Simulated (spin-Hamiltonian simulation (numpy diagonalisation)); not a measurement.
# χT and magnetisation of V²⁺

Computed from a spin Hamiltonian for V²⁺ in a powder, as isolated centres without exchange between them. Spin S = 3/2; g = 1.9641; D = 115 MHz. χ is taken as moment over field at 1 T.

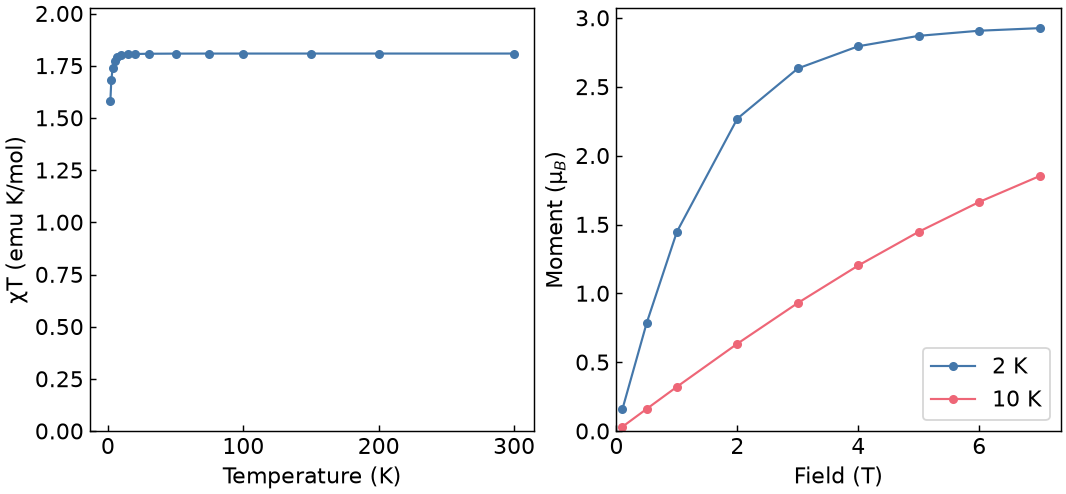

At 300 K χT is 1.809 emu K/mol, an effective moment of 3.80 μ_B. Free spins with S = 3/2 and these g values give the same: N_A μ_B² g² S(S + 1)/3k_B = 1.809. On cooling to 1.8 K it falls by 13 %. The field of 1 T used here begins to saturate the spins at such temperatures, which accounts for it. At 2 K and 7 T the moment is 2.93 μ_B, close to the saturation value g S = 2.95 μ_B.
